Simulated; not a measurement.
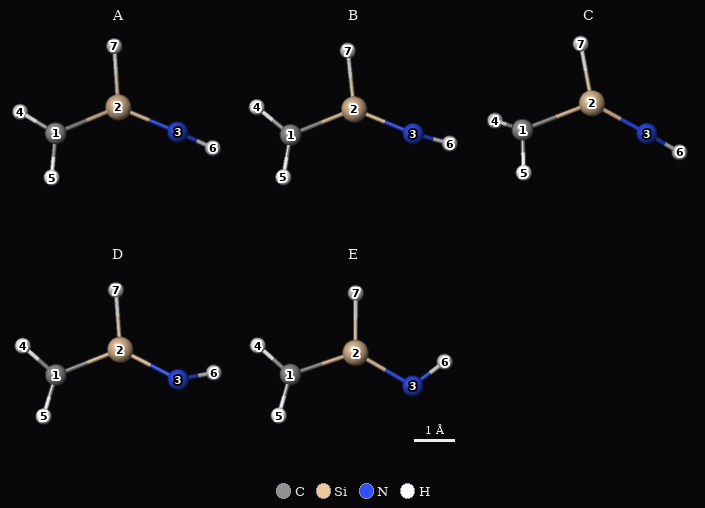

5 geometries from one relaxation of CH4NSi (charge −1), in shuffled order. The picture is a ball-and-stick view, seen face on.

Method: RKS PBE-D4/def2-SVPD. Settings: force threshold 0.03 eV/Å; at most 250 steps.

> Order the frames from highest to lowest energy.

C, A, B, D, E. They are steps 0, 2, 3, 6, 11, at +23.1 kcal/mol, +10.9 kcal/mol, +7.37 kcal/mol, +2.80 kcal/mol relative to the last. H6 moves most after the best rigid fit: 0.77 Å. By element the largest moves are H 0.77 Å, N 0.34 Å, Si 0.29 Å, C 0.28 Å. Some distances before and after: C1–Si2 1.914 → 1.752 Å, Si2–N3 1.590 → 1.673 Å, N3–H6 1.020 → 1.029 Å, C1–H5 1.093 → 1.102 Å. Among the angles between lasting bonds that change: Si2–N3–H6 163.6° → 112.1°, Si2–C1–H5 110.2° → 125.2°, N3–Si2–H7 128.5° → 119.4°. The energy falls by 23.1 kcal/mol in 9 accepted moves (11 points after the start). The largest force component goes from 2.3 to 0.009 eV/Å. The line search rejected the trial steps at points 5, 9 of the run, counted from 0.

Time and hardware: the run behind this (7 atoms in its input) needed 19 s on 2 threads of Arm Neoverse V1. Launch command: `dft run in.yaml --threads 2 --pin off --events-out ev --progress --plain --max-ram 4352MiB`. The host was shared, and the program was a development build.
